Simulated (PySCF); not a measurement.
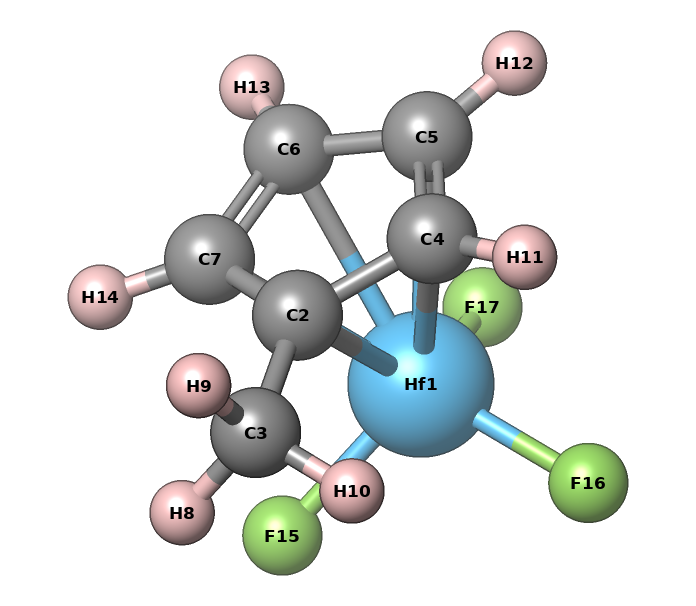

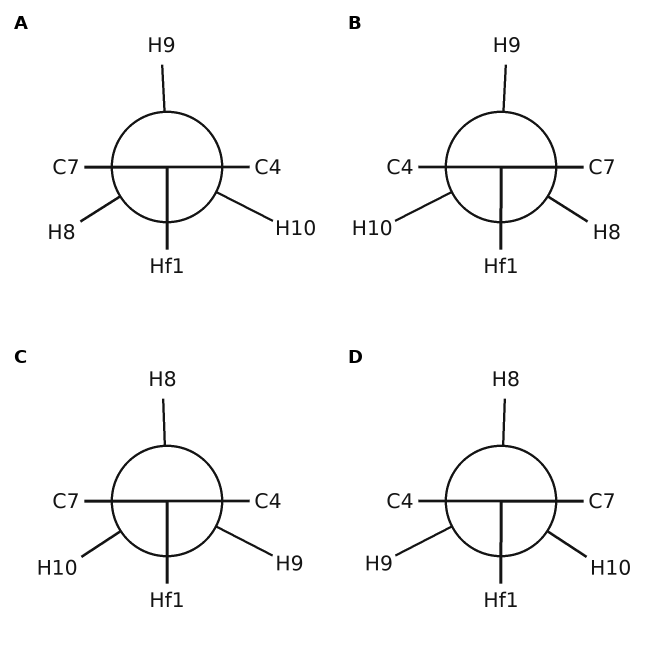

Depth is shown by fading: the farther an atom, the more it takes the colour of the background. Bonds that would overlap in a projection are set slightly apart. Charge 0, singlet. The geometry was computed by an optimisation with PBE0-D3(BJ)/def2-SVP. No frequency run is at hand to confirm it as a minimum.

Q: Which Newman projection shows the view along C2–C3, with C2 in front?

A: B. The torsion angle Hf1–C2–C3–H8 is −58°, synclinal (gauche).

Cost: the PBE0-D3(BJ)/def2-SVP geometry optimisation behind this (17 atoms in its input) took 11 min (wall time) on one thread of Intel Xeon at 2.5 GHz, with a peak memory of 0.89 GiB. The host was shared, so the time is rough.
